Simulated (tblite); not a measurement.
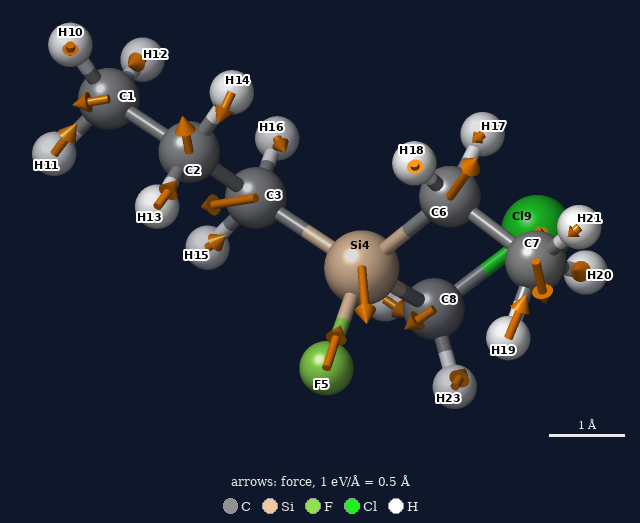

Starting geometry of C6H14ClFSi with the computed forces as orange arrows. A ball-and-stick model, seen from a free direction.

Theory: GFN2-xTB geometry optimisation, gas phase in tblite 0.8.0. 

Is this structure relaxed? If not, where do the atoms go?

It isn't relaxed: the largest force vector, on a C atom, is 2.09 eV/Å. The final displacements have little in common with the starting forces (cosine between the two patterns 0.22). The atom that moves furthest after the best rigid fit is an H atom (0.84 Å). Largest moves by element: H 0.84 Å, Cl 0.76 Å, F 0.31 Å, C 0.22 Å, Si 0.12 Å. Some distances before and after: F–Si 1.709 → 1.633 Å, C–Si 1.826 → 1.897 Å, C–Si 1.848 → 1.901 Å, C–H 1.125 → 1.092 Å. Among the angles between lasting bonds that change: F–Si–C 110.3° → 102.8°, C–Si–C 105.6° → 112.2°, Cl–C–H 113.1° → 106.7°. Among other motions, groups turn about C–Si by about 35°. After 114 geometry steps the energy has fallen by 17.1 kcal/mol. The run took 1.2 s on 1 thread of Arm Neoverse V1, with other jobs on the host.
